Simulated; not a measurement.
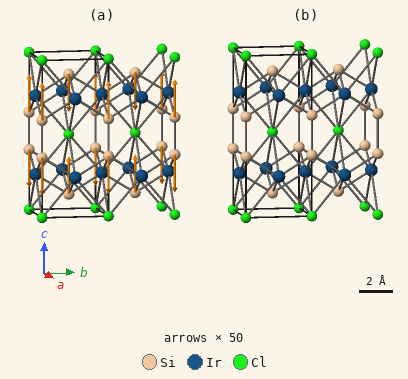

The structure of crystalline Si2Ir2Cl (a generated structure, set up in I4/mmm) before (left) and after (right) a relaxation, at one scale. The orange arrows give the displacements (the part carried along by the change of the cell is left out), 50 times their true length.

The picture is a ball-and-stick view of the conventional cell (2 times the calculation's cell), repeated 1 × 2 × 1 with one cell outlined, seen slightly off an axis. Lengths and directions refer to the drawn axes.

The start is a swapped structure.

Method: DFT, PAW plane waves, r2SCAN. Settings: plane-wave cutoff 500 eV; k-point mesh 7 × 7 × 7; occupations fermi dirac; smearing width 0.0364 eV; no spin polarisation; cell and atoms relaxed; force threshold 0.03 eV/Å; at most 60 steps.

Q: What changed between the two?

A: The largest moves relative to the cell, 0.046 Å, are those of Si atoms. Ir and Cl stay in place. Cell: a = b 4.103 → 4.073 Å (−0.7 %), c 9.617 → 9.894 Å (+2.9 %). Volume +1.4 %. Among the contacts that change: Si–Si 2.289 → 2.448 Å, Cl–Ir 3.161 → 3.204 Å, Ir–Si 2.408 → 2.390 Å. The space group stays I4/mmm (No. 139). After 4 accepted moves (5 points after the start) the energy has fallen by 24.5 meV per atom. Largest force component: 1.8 eV/Å at the start, 0.0053 eV/Å at the end. Pressure: 0.31 GPa at the start and 0.00 GPa at the end. The SCF was repeated once at an unchanged geometry on a basis and grid sized afresh for the cell, which shifted the energy by 0.1 meV per atom at most.

Cost: the run behind this (5 atoms in its input) needed 73 s of wall time on 2 threads of Arm Neoverse V1, with a peak memory of 0.61 GiB. Command: `dft run input.yaml --threads 2 --pin off --max-ram 3584MiB --backend cpu --events-out ev --progress --plain --runs-dir out`. The host was shared with other jobs. The program was a development build.
